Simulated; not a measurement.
**Sn2Ir: what a guessed cell relaxes into**

Aim: relax a trial structure of Sn2Ir and see where it ends, then test the end with a random kick.

Program: an electronic-structure code. Level of theory: DFT PBE, scalar-relativistic, plane waves, PAW. These are calculated values, not measurements.

## Step 1: The starting structure

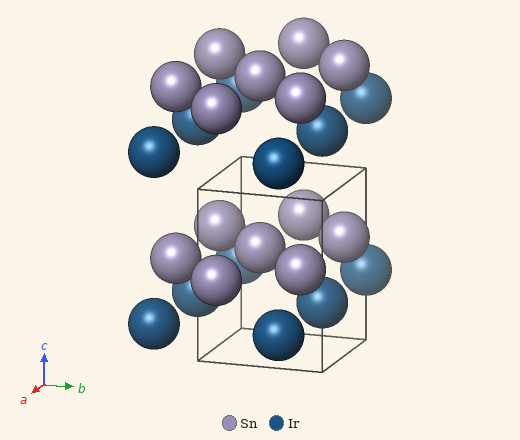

Start, viewed slightly off an axis; tin purple, iridium blue. 2×1×2 cells are drawn. Atoms on the faces are drawn again on the opposite ones.

Coordinates:

```cif
data_structure
_symmetry_space_group_name_H-M 'P4mm'
_symmetry_Int_Tables_number 99
_cell_length_a 3.9396
_cell_length_b 3.9396
_cell_length_c 5.3099
_cell_angle_alpha 90.000
_cell_angle_beta 90.000
_cell_angle_gamma 90.000
_cell_volume 82.41
loop_
_atom_site_label
_atom_site_type_symbol
_atom_site_symmetry_multiplicity
_atom_site_Wyckoff_symbol
_atom_site_fract_x
_atom_site_fract_y
_atom_site_fract_z
_atom_site_occupancy
Sn1 Sn 2 c 0.00000 0.50000 0.69294 1
Ir1 Ir 1 a 0.00000 0.00000 0.40678 1
```

A structure generator made this guess: random cell by space group and Wyckoff sites (P4mm, No. 99). Lengths come from tabulated atomic sizes and are only a guess.

## Step 2: A first look at the guess

input.yaml reads:

```yaml
crystal:
  lattice:
    - [3.93958519, 0.0, 0.0]
    - [0.0, 3.93958519, 0.0]
    - [0.0, 0.0, 5.30988382]
  atoms:
    - { symbol: Sn, position: [0.0, 0.5, 0.69294254] }
    - { symbol: Sn, position: [0.5, 0.0, 0.69294254] }
    - { symbol: Ir, position: [0.0, 0.0, 0.4067783] }
basis:
  ecutwfc: 420
kpoints:
  mp_grid: { grid: [4, 4, 4] }
hamiltonian:
  xc: pbe
scf:
  occupations: { method: gaussian, width: 0.1 }
  lower_state_search: "off"
output:
  forces: true
  stress: true
  eigenvalues: true
```

On the command line:

```
dft run input.yaml --threads 1 --pin off --max-ram 2560MiB --backend cpu --events-out ev --progress --plain --runs-dir out
```

The program printed, shortened:

```text
[...]
SCF converged after 7 iterations
Free energy (F): -23980.209800 eV
[...]
E sigma→0 (E₀):  -23980.207265 eV
Entropy (-TS):   -0.005071 eV (-1.690 meV/atom)
Fermi energy:    10.257061 eV
[...]
--- Forces (eV/Å), atoms counted from 1 ---
  atom   1  Sn     0.00000000    -0.00000000     2.17633638
  atom   2  Sn     0.00000000    -0.00000000     2.17633638
  atom   3  Ir    -0.00000000     0.00000000    -4.35264191
[...]
--- Stress (GPa, compression-positive) ---
       24.457736       0.000000       0.000000
        0.000000      24.457736       0.000000
        0.000000       0.000000       6.864799
  P = ⅓ Tr σ = 18.5934 GPa (185.934 kbar)
--- Band table (eV; the first three rows and the last of 18) ---
  k-point 0: bands = ["-80.7034", "-37.7778", "-37.7148", "-37.7148", "-11.8244", "-11.5466", "-11.3657", "-11.2627", "-11.2627", "-11.0012", "-11.0012", "-10.9777", "-10.8847", "-10.6784", "-1.1611", "5.8445", "6.1848", "6.5893", "6.5893", "8.8708", "9.4529", "10.4727", "10.9658", [...]
[...]
```

It took 2 s on 1 thread of Intel Xeon 6975P-C (Granite Rapids), shared host; peak memory 0.37 GiB.

Read-out: pressure 18.6 GPa, largest force 4.35 eV/Å, gap on this mesh none (metal). A guess like this is first relaxed loosely on the coarse mesh.

## Step 3: A loose first relaxation

input.yaml, as its differences from that of step 2:

```diff
@@ -22 +22,6 @@
   eigenvalues: true
+relax:
+  adjacent_minimum: "off"
+  f_tol: 0.04
+  max_steps: 70
+  cell: { stress_tol: 0.4 }
```

On the command line:

```
dft run input.yaml --threads 1 --pin off --max-ram 2560MiB --backend cpu --events-out ev --progress --plain --runs-dir out
```

The program printed:

```text
Warning: RAYON_NUM_THREADS=1 ignored (pool sized by the plan → 1); use --threads N
Engine: dft, x86_64-unknown-linux-gnu
Pseudopotentials: kind: paw
Pseudopotential: Sn, paw, valence charge 14, recommended cutoff 420 eV (normal), Sn.paw
Pseudopotential: Ir, paw, valence charge 17, recommended cutoff 420 eV (normal), Ir.paw
Functional definition: PBE
  parameter kappa = 0.804
  parameter beta = 0.06672455060314922
  exchange = pbe_x(kappa = kappa, mu = beta*pi^2/3)
  correlation = pbe_c(beta = beta)
Crystal: 3 atoms, lattice volume = 82.411 Å³
Basis set: ecut = 420 eV, 1625 PW (Γ), exchange–correlation on 54×54×72 points (8 copies of the dense FFT grid, shifted against one another)
Bands: 27, of which v1, the nominal top of the filled ones, is band 23 counted from 1 (22 counted from 0)
Symmetry: 8 space group operations
Space group: P4mm (ITA 99), of the structure as read, at distance tolerance 4.4e-5 Å
k-points: 18 of 64 (time reversal used)
Non-local potential: Sn, projectors of the file, l = 0: 2, l = 1: 2, l = 2: 2, l = 3: 2
Non-local potential: Ir, projectors of the file, l = 0: 3, l = 1: 2, l = 2: 2, l = 3: 1
PAW form: soft (Blöchl's): semilocal exchange-correlation on the pseudo side does not see the compensation charge
PAW one-centre angular grid: Sn, 590 points (default); XC on 64 Gauss nodes
PAW one-centre angular grid: Ir, 590 points (default); XC on 64 Gauss nodes
Initial density: superposition of atomic densities (neutral atoms: chi_scale 0, normalization atom), corrected by the library's trained network
Initial wavefunctions: pseudopotential atomic-orbital guess
Functional: x = pbe(κ = 0.804, μ = 0.2195149727645171), c = pbe(β = 0.06672455060314922)
SCF iter   1: F=—  HF=-23980.208037 eV  |F-HF|=—  |Δ(HF+E_count)|=         —  Δρ=4.07e-3  dr2=2.06e-2  ethr=1.77e-3  ⟨swp⟩=6.1  Hψ=2128  notcnv=0
preconditioner: auto → LDOS  [insulator: Δε(μ)=0.191 eV  Ē_g=16.392 eV  σ=0.100 eV  W_gap=0.55  n_scr=20 (ndim 8)  ℏωp=24.9 eV  f_vac=0.092  D(μ)=1.01/eV (n_scr^D=2)  ε∞_Penn≈3.3  β→1.0]
SCF iter   2: F=—  HF=-23980.214401 eV  |F-HF|=—  |Δ(HF+E_count)|=   6.36e-3  Δρ=3.52e-3  dr2=2.45e-2  ethr=4.57e-5  ⟨swp⟩=2.2  Hψ=1023  notcnv=0  defer=6
SCF iter   3: F=—  HF=-23980.210053 eV  |F-HF|=—  |Δ(HF+E_count)|=   4.35e-3  Δρ=9.38e-4  dr2=1.44e-3  ethr=4.57e-5  ⟨swp⟩=2.0  Hψ=618  notcnv=0  defer=6
SCF iter   4: F=—  HF=-23980.209822 eV  |F-HF|=—  |Δ(HF+E_count)|=   2.31e-4  Δρ=2.05e-4  dr2=4.87e-5  ethr=3.19e-6  ⟨swp⟩=2.0  Hψ=620  notcnv=0  defer=6
SCF iter   5: F=—  HF=-23980.209800 eV  |F-HF|=—  |Δ(HF+E_count)|=   2.26e-5  Δρ=5.13e-5  dr2=2.99e-6  ethr=1.08e-7  ⟨swp⟩=2.0  Hψ=811  notcnv=0  defer=6
SCF iter   6: F=—  HF=-23980.209800 eV  |F-HF|=—  |Δ(HF+E_count)|=   6.58e-7  Δρ=1.57e-5  dr2=2.34e-7  ethr=6.64e-9  ⟨swp⟩=2.0  Hψ=809  notcnv=0  defer=6
SCF iter   7: F=-23980.209800 eV  HF=-23980.209800 eV  |F-HF|=5.18e-9  |Δ(HF+E_count)|=   1.17e-7  Δρ=4.64e-6  dr2=2.52e-8  ethr=2.22e-10  ⟨swp⟩=7.1  Hψ=2176  notcnv=0
SCF 1 converged in 7 iterations: F = -23980.209800 eV  dr2 = 2.52e-8
relax step   1: F+E_penalty+E_count = -23980.20980045 eV  Δ(F+E_penalty+E_count) = +0.000e0 eV  max|allowed force component| = 4.353e0 eV/Å  Δτ_max = 0.0000 Å  P = +18.593 GPa  Ω = 82.411 Å³  (7 SCF iters, dr2 threshold 1.00e-7 eV, accepted)
Crystal: 3 atoms, lattice volume = 89.833 Å³
Basis set: ecut = 420 eV, 1769 PW (Γ), exchange–correlation on 54×54×72 points (8 copies of the dense FFT grid, shifted against one another)
Initial density: handed on by an earlier stage of this run
Initial wavefunctions: those handed on with the density
iter 1 solved again at ethr=4.59e-4 eV; its pass at ethr=3.10e-3 eV (dr2=2.06e-1 eV) is discarded
SCF iter   1: F=—  HF=-23981.319967 eV  |F-HF|=—  |Δ(HF+E_count)|=         —  Δρ=1.33e-2  dr2=2.06e-1  ethr=4.59e-4  ⟨swp⟩=1.0  Hψ=2979  notcnv=0
preconditioner: auto → LDOS  [metal: Δε(μ)=0.029 eV  Ē_g=15.666 eV  σ=0.100 eV  W_gap=0.16  n_scr=20 (ndim 8)  ℏωp=23.8 eV  f_vac=0.085  D(μ)=1.77/eV (n_scr^D=6)  β→1.0]
SCF iter   2: F=—  HF=-23981.355869 eV  |F-HF|=—  |Δ(HF+E_count)|=   3.59e-2  Δρ=1.16e-2  dr2=2.98e-1  ethr=4.58e-4  ⟨swp⟩=3.0  Hψ=1020  notcnv=0
SCF iter   3: F=—  HF=-23981.268658 eV  |F-HF|=—  |Δ(HF+E_count)|=   8.72e-2  Δρ=1.52e-3  dr2=2.04e-3  ethr=4.58e-4  ⟨swp⟩=3.1  Hψ=1086  notcnv=0  defer=6
SCF iter   4: F=—  HF=-23981.268673 eV  |F-HF|=—  |Δ(HF+E_count)|=   1.52e-5  Δρ=5.36e-4  dr2=2.14e-4  ethr=4.54e-6  ⟨swp⟩=2.1  Hψ=619  notcnv=0  defer=6
SCF iter   5: F=—  HF=-23981.268674 eV  |F-HF|=—  |Δ(HF+E_count)|=   1.04e-6  Δρ=1.46e-4  dr2=3.15e-5  ethr=4.75e-7  ⟨swp⟩=2.1  Hψ=839  notcnv=0  defer=6
SCF iter   6: F=—  HF=-23981.268677 eV  |F-HF|=—  |Δ(HF+E_count)|=   2.20e-6  Δρ=4.18e-5  dr2=2.28e-6  ethr=7.01e-8  ⟨swp⟩=2.0  Hψ=547  notcnv=0  defer=6
SCF iter   7: F=-23981.268677 eV  HF=-23981.268677 eV  |F-HF|=1.59e-8  |Δ(HF+E_count)|=   6.79e-7  Δρ=8.94e-6  dr2=7.48e-8  ethr=6.67e-10  ⟨swp⟩=8.2  Hψ=2232  notcnv=0
SCF 2 converged in 7 iterations: F = -23981.268677 eV  dr2 = 7.48e-8
relax step   2: F+E_penalty+E_count = -23981.26867728 eV  Δ(F+E_penalty+E_count) = -1.059e0 eV  max|allowed force component| = 2.018e-1 eV/Å  Δτ_max = 0.1454 Å  P = +0.903 GPa  Ω = 89.833 Å³  energy of the carried Pulay correction = -3.868e-3 eV  (7 SCF iters, dr2 threshold 3.00e-7 eV, accepted)
Crystal: 3 atoms, lattice volume = 88.983 Å³
Basis set: ecut = 420 eV, 1693 PW (Γ), exchange–correlation on 54×54×72 points (8 copies of the dense FFT grid, shifted against one another)
iter 1 solved again at ethr=3.33e-5 eV; its pass at ethr=3.10e-3 eV (dr2=1.50e-2 eV) is discarded
SCF iter   1: F=—  HF=-23981.592042 eV  |F-HF|=—  |Δ(HF+E_count)|=         —  Δρ=3.19e-3  dr2=1.56e-2  ethr=3.33e-5  ⟨swp⟩=1.9  Hψ=2918  notcnv=0
preconditioner: auto → LDOS  [metal: Δε(μ)=0.039 eV  Ē_g=15.670 eV  σ=0.100 eV  W_gap=0.22  n_scr=18 (ndim 8)  ℏωp=23.9 eV  f_vac=0.074  D(μ)=2.07/eV (n_scr^D=14)  β→1.0]
SCF iter   2: F=—  HF=-23981.590060 eV  |F-HF|=—  |Δ(HF+E_count)|=   1.98e-3  Δρ=1.65e-3  dr2=2.55e-3  ethr=3.33e-5  ⟨swp⟩=2.0  Hψ=622  notcnv=0
SCF iter   3: F=—  HF=-23981.589654 eV  |F-HF|=—  |Δ(HF+E_count)|=   4.06e-4  Δρ=6.23e-4  dr2=7.72e-4  ethr=5.67e-6  ⟨swp⟩=2.0  Hψ=874  notcnv=0
SCF iter   4: F=—  HF=-23981.589517 eV  |F-HF|=—  |Δ(HF+E_count)|=   1.37e-4  Δρ=2.73e-4  dr2=8.67e-5  ethr=1.72e-6  ⟨swp⟩=2.0  Hψ=600  notcnv=0
SCF iter   5: F=—  HF=-23981.589514 eV  |F-HF|=—  |Δ(HF+E_count)|=   2.91e-6  Δρ=7.52e-5  dr2=1.23e-5  ethr=1.93e-7  ⟨swp⟩=2.0  Hψ=779  notcnv=0
SCF iter   6: F=—  HF=-23981.589513 eV  |F-HF|=—  |Δ(HF+E_count)|=   1.58e-6  Δρ=2.39e-5  dr2=8.01e-7  ethr=2.73e-8  ⟨swp⟩=2.2  Hψ=650  notcnv=0
SCF iter   7: F=-23981.589513 eV  HF=-23981.589513 eV  |F-HF|=5.03e-9  |Δ(HF+E_count)|=   5.00e-8  Δρ=7.09e-6  dr2=5.45e-8  ethr=6.67e-10  ⟨swp⟩=6.7  Hψ=2185  notcnv=0
SCF 3 converged in 7 iterations: F = -23981.589513 eV  dr2 = 5.45e-8
relax step   3: F+E_penalty+E_count = -23981.58951262 eV  Δ(F+E_penalty+E_count) = -3.208e-1 eV  max|allowed force component| = 2.507e-1 eV/Å  Δτ_max = 0.0101 Å  P = -0.302 GPa  Ω = 88.983 Å³  energy of the carried Pulay correction = -3.442e-3 eV  (7 SCF iters, dr2 threshold 3.00e-7 eV, accepted)
[... from here on, the SCF cycles and remarks between the steps are left out ...]
relax step   4: F+E_penalty+E_count = -23981.87889644 eV  Δ(F+E_penalty+E_count) = -2.894e-1 eV  max|allowed force component| = 5.013e-1 eV/Å  Δτ_max = 0.0455 Å  P = -1.478 GPa  Ω = 86.120 Å³  energy of the carried Pulay correction = -1.975e-3 eV  (7 SCF iters, dr2 threshold 3.00e-7 eV, accepted)
relax step   5: F+E_penalty+E_count = -23982.21041439 eV  Δ(F+E_penalty+E_count) = -3.315e-1 eV  max|allowed force component| = 7.825e-1 eV/Å  Δτ_max = 0.0585 Å  P = -2.092 GPa  Ω = 82.322 Å³  energy of the carried Pulay correction = +4.841e-5 eV  (6 SCF iters, dr2 threshold 3.00e-7 eV, accepted)
relax step   6: F+E_penalty+E_count = -23982.56029198 eV  Δ(F+E_penalty+E_count) = -3.499e-1 eV  max|allowed force component| = 1.122e0 eV/Å  Δτ_max = 0.0690 Å  P = -1.899 GPa  Ω = 78.015 Å³  energy of the carried Pulay correction = +2.460e-3 eV  (7 SCF iters, dr2 threshold 3.00e-7 eV, accepted)
relax step   7: F+E_penalty+E_count = -23982.92562301 eV  Δ(F+E_penalty+E_count) = -3.653e-1 eV  max|allowed force component| = 1.362e0 eV/Å  Δτ_max = 0.0769 Å  P = -0.718 GPa  Ω = 73.639 Å³  energy of the carried Pulay correction = +5.047e-3 eV  (7 SCF iters, dr2 threshold 3.00e-7 eV, accepted)
relax step   8: F+E_penalty+E_count = -23983.22670669 eV  Δ(F+E_penalty+E_count) = -3.011e-1 eV  max|allowed force component| = 1.337e0 eV/Å  Δτ_max = 0.1096 Å  P = +1.644 GPa  Ω = 69.309 Å³  energy of the carried Pulay correction = +7.754e-3 eV  (7 SCF iters, dr2 threshold 3.00e-7 eV, accepted)
relax step   9: F+E_penalty+E_count = -23983.33473211 eV  Δ(F+E_penalty+E_count) = -1.080e-1 eV  max|allowed force component| = 5.194e-1 eV/Å  Δτ_max = 0.1716 Å  P = +6.474 GPa  Ω = 65.077 Å³  energy of the carried Pulay correction = +1.055e-2 eV  (7 SCF iters, dr2 threshold 3.00e-7 eV, accepted)
relax step  10: F+E_penalty+E_count = -23983.33213747 eV  Δ(F+E_penalty+E_count) = +2.595e-3 eV  max|allowed force component| = 1.689e-1 eV/Å  Δτ_max = 0.0264 Å  P = -3.716 GPa  Ω = 71.094 Å³  energy of the carried Pulay correction = +6.619e-3 eV  (6 SCF iters, dr2 threshold 3.00e-7 eV, accepted)
relax step  11: F+E_penalty+E_count = -23983.41212409 eV  Δ(F+E_penalty+E_count) = -7.999e-2 eV  max|allowed force component| = 1.824e-1 eV/Å  Δτ_max = 0.0809 Å  P = +0.065 GPa  Ω = 68.566 Å³  energy of the carried Pulay correction = +8.234e-3 eV  (7 SCF iters, dr2 threshold 3.00e-7 eV, accepted)
relax step  12: F+E_penalty+E_count = -23983.42394188 eV  Δ(F+E_penalty+E_count) = -1.182e-2 eV  max|allowed force component| = 8.729e-3 eV/Å  Δτ_max = 0.0351 Å  P = +0.115 GPa  Ω = 68.502 Å³  energy of the carried Pulay correction = +8.275e-3 eV  (5 SCF iters, dr2 threshold 3.00e-7 eV, accepted)
Basis set: ecut = 420 eV, 1347 PW (Γ), exchange–correlation on 60×60×48 points (8 copies of the dense FFT grid, shifted against one another)
Initial wavefunctions: pseudopotential atomic-orbital guess (no wavefunctions were taken with the density)
iter 1 solved again at ethr=7.74e-8 eV; its pass at ethr=3.10e-3 eV (dr2=3.48e-5 eV) is discarded
SCF iter   1: F=—  HF=-23983.429512 eV  |F-HF|=—  |Δ(HF+E_count)|=         —  Δρ=6.23e-4  dr2=2.41e-5  ethr=7.74e-8  ⟨swp⟩=4.1  Hψ=3467  notcnv=0
preconditioner: auto → LDOS  [metal: Δε(μ)=0.110 eV  Ē_g=16.415 eV  σ=0.100 eV  W_gap=0.49  n_scr=18 (ndim 8)  ℏωp=27.3 eV  f_vac=0.028  D(μ)=1.30/eV (n_scr^D=6)  β→1.0]
SCF iter   2: F=—  HF=-23983.430459 eV  |F-HF|=—  |Δ(HF+E_count)|=   9.47e-4  Δρ=9.98e-5  dr2=6.41e-6  ethr=5.36e-8  ⟨swp⟩=2.0  Hψ=892  notcnv=0
SCF iter   3: F=—  HF=-23983.430461 eV  |F-HF|=—  |Δ(HF+E_count)|=   1.80e-6  Δρ=3.56e-5  dr2=9.33e-7  ethr=1.42e-8  ⟨swp⟩=2.0  Hψ=891  notcnv=0
SCF iter   4: F=—  HF=-23983.430457 eV  |F-HF|=—  |Δ(HF+E_count)|=   3.80e-6  Δρ=6.68e-6  dr2=2.60e-8  ethr=2.07e-9  ⟨swp⟩=2.0  Hψ=589  notcnv=0
SCF iter   5: F=—  HF=-23983.430457 eV  |F-HF|=—  |Δ(HF+E_count)|=   1.35e-8  Δρ=1.56e-6  dr2=2.01e-9  ethr=5.78e-11  ⟨swp⟩=2.3  Hψ=755  notcnv=0
SCF iter   6: F=-23983.430457 eV  HF=-23983.430457 eV  |F-HF|=1.82e-11  |Δ(HF+E_count)|=  1.02e-10  Δρ=4.51e-7  dr2=2.11e-10  ethr=4.27e-12  ⟨swp⟩=5.1  Hψ=1589  notcnv=0
SCF 13 converged in 6 iterations: F = -23983.430457 eV  dr2 = 2.11e-10
relax step  13: F+E_penalty+E_count = -23983.43045701 eV  Δ(F+E_penalty+E_count) = -6.515e-3 eV  max|allowed force component| = 8.721e-3 eV/Å  Δτ_max = 0.0000 Å  P = +0.245 GPa  Ω = 68.502 Å³  stress off target by 2.75e-1 GPa  SCF on the basis re-selected at this cell (its energy is not comparable with the rows above)  (6 SCF iters)
basis re-selected at this cell: Δ(F+E_penalty+E_count) = -6.515e-3 eV, ΔP = +0.130 GPa vs the last step (what re-selecting the basis moved, of the pressure what is left beyond the Pulay correction that the steps carried, after the strain that the cell walked since its last selection, with what the two solves' SCF thresholds leave and, on support functions, any second-order correction that the steps lacked; it is no measure of the basis error at this ecutwfc). The dense FFT grid was sized anew with the basis: this SCF ran on 30×30×24 points, the steps before it on 27×27×36, so part of this shift can come from that change (see relax.cell in the input reference). This SCF's stress stands 2.75e-1 GPa from its target on what of the cell is left free (relax.cell.stress_tol is 4.00e-1 GPa) and its largest allowed force component is 8.72e-3 eV/Å (relax.f_tol is 4.00e-2 eV/Å): within both
SCF converged after 6 iterations
Free energy (F): -23983.430457 eV
Harris-Foulkes:  -23983.430457 eV  (|F-HF|=1.82e-11)
Internal energy: -23983.423938 eV  (E = F + TS)
E sigma→0 (E₀):  -23983.427198 eV
Entropy (-TS):   -0.006519 eV (-2.173 meV/atom)
Fermi energy:    13.575435 eV
--- Per-component energies (eV) ---
  E_band       = -355.655561
  E_kinetic    = 999.573005
  E_local      = -3524.240094  (includes V_loc(G=0)·N_el)
  E_nonlocal   = 11.004856
  E_hartree    = 1799.485747
  E_xc         = -1032.184872
  E_vxc        = -491.328523  (∫ρ·V_xc dr)
  E_paw        = -17500.688072  (= ΣΔE_a)
  E_vpaw       = -949.636691  (= ΣTr[D̂ρ^β])
  E_aug_tail   = 0.000055  (compensation charges beyond the density's cutoff)
  E_ewald      = -4736.374564
  E_smearing   = -0.006519  (= −TS)
  E_closure    = 0.000000  (closes the sum)
  Σ components = -23983.430457   (vs F -23983.430457, Δ=0.00e0)
--- Forces (eV/Å), atoms counted from 1 ---
  atom   1  Sn     0.00000000     0.00000000    -0.00435997
  atom   2  Sn     0.00000000    -0.00000000    -0.00435997
  atom   3  Ir    -0.00000000    -0.00000000     0.00872088
  max |Σ_I F_I| component: 9.45e-7 eV/Å
--- Stress (GPa, compression-positive) ---
        0.274693      -0.000000      -0.000000
       -0.000000       0.274693      -0.000000
       -0.000000      -0.000000       0.185708
  P = ⅓ Tr σ = 0.2450 GPa (2.450 kbar)
--- Band table (eV; the first three rows and the last of 18) ---
  k-point 0: bands = ["-77.7763", "-34.7231", "-34.7231", "-34.7136", "-8.1831", "-8.0934", "-7.9992", "-7.9420", "-7.9420", "-7.8979", "-7.8390", "-7.8390", "-7.7888", "-7.7116", "2.3498", "7.6699", "10.5190", "11.0151", "11.0151", "11.7812", "11.8651", "11.8651", "14.7459", "14.8654", "15.5045", "18.3631", "18.3631"]
  k-point 1: bands = ["-77.7761", "-34.7242", "-34.7226", "-34.7226", "-8.1795", "-8.0782", "-7.9602", "-7.9517", "-7.9517", "-7.8744", "-7.8449", "-7.8449", "-7.7622", "-7.7110", "3.1150", "8.3168", "9.7407", "9.7407", "9.8948", "11.8269", "12.2417", "13.2844", "13.7426", "13.7426", "16.9728", "18.7376", "19.2052"]
  k-point 2: bands = ["-77.7760", "-34.7348", "-34.7221", "-34.7221", "-8.1758", "-8.0648", "-7.9618", "-7.9618", "-7.9195", "-7.8596", "-7.8504", "-7.8504", "-7.7266", "-7.7105", "4.4830", "7.4839", "9.1388", "9.1388", "9.7648", "11.0138", "11.8740", "12.9173", "15.7272", "15.7272", "17.3731", "17.9323", "17.9323"]
  k-point 17: bands = ["-77.7760", "-34.7336", "-34.7223", "-34.7223", "-8.0462", "-8.0462", "-7.9975", "-7.9814", "-7.9449", "-7.9449", "-7.8686", "-7.8406", "-7.7376", "-7.7376", "6.4061", "6.4061", "9.4970", "10.5017", "11.2205", "11.2205", "11.2576", "11.9595", "12.1190", "13.3810", "14.1535", "14.1535", "17.9482"]
--- Relaxed structure (12 steps of the walk, 12 accepted, 1 SCFs on fresh bases) ---
  F+E_penalty+E_count = -23983.43045701 eV   max|allowed force component| = 8.721e-3 eV/Å   (the final SCF, on the basis selected at the relaxed cell)
  cell:  # Å, volume = 68.5019 Å³
    - [4.387448386340328, 7.409994883731882e-34, -2.151559593942075e-16]
    - [1.874292823532182e-33, 4.387448386340328, 6.167731035576831e-33]
    - [-2.8999325879887344e-16, 8.313041513876048e-33, 3.5585929444563065]
  atoms:
    - { symbol: Sn, position: [1.870703130488976e-17, 0.49999999999999994, 0.7643793531012243] }
    - { symbol: Sn, position: [0.5, 8.473680373113617e-34, 0.7643793531012243] }
    - { symbol: Ir, position: [-3.741406260977951e-17, -1.303643134325172e-33, 0.26390467379755095] }
```

Wall time 28 s (1 thread of Intel Xeon 6975P-C (Granite Rapids), shared host); peak memory 0.44 GiB.

Step by step:

```csv
step,E - E(step 1) (eV/cell),largest force component (eV/Å),pressure (GPa),volume (Å³)
1,0.0000,4.3527,18.59,82.41
2,-1.0589,0.2018,0.90,89.83
3,-1.3797,0.2507,-0.30,88.98
4,-1.6691,0.5013,-1.48,86.12
5,-2.0006,0.7825,-2.09,82.32
6,-2.3505,1.1216,-1.90,78.02
7,-2.7158,1.3625,-0.72,73.64
8,-3.0169,1.3374,1.64,69.31
9,-3.1249,0.5194,6.47,65.08
10,-3.1223,0.1689,-3.72,71.09
11,-3.2023,0.1824,0.06,68.57
12,-3.2141,0.0087,0.11,68.50
13,-3.2207,0.0087,0.25,68.50
```

Step 1 is the start. Step 13 repeats the geometry before it on a plane-wave basis chosen anew for that cell, so its energy need not be comparable with the rows above. The walk judges its steps with a correction for the finite basis (Pulay term) that this column leaves out, so accepted steps can climb here and lower ones be refused.

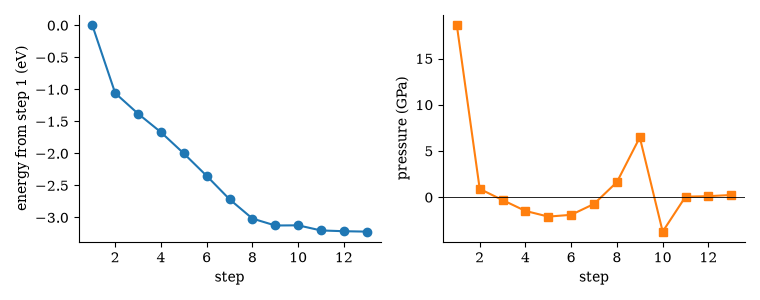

Energy and pressure along the relaxation.

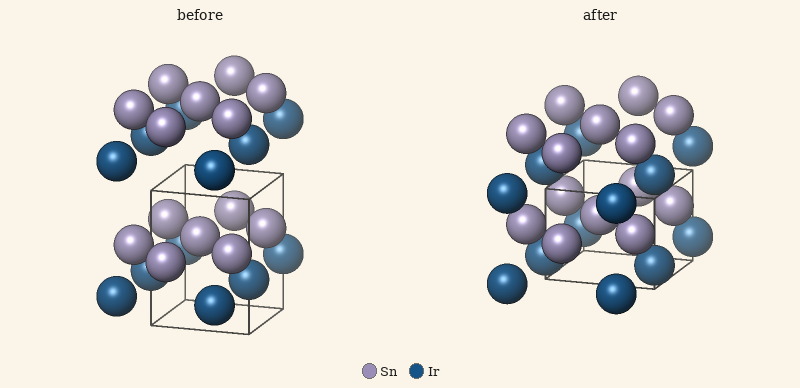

Before and after, at one scale.

|  | before | after | change |
| --- | --- | --- | --- |
| a (Å) | 3.940 | 4.387 | +11.4 % |
| b (Å) | 3.940 | 4.387 | +11.4 % |
| c (Å) | 5.310 | 3.559 | -33.0 % |
| volume (Å³/atom) | 27.47 | 22.83 | -16.9 % |
| shortest distance (Å) | 2.488 | 2.824 | +13.5 % |
| space group (0.01 Å) | P4mm | P4/mmm | changed |

Forces and stress were held to the start's 8 operations: a distortion of lower symmetry was not tested.

(Continued in part 2 of 3.)
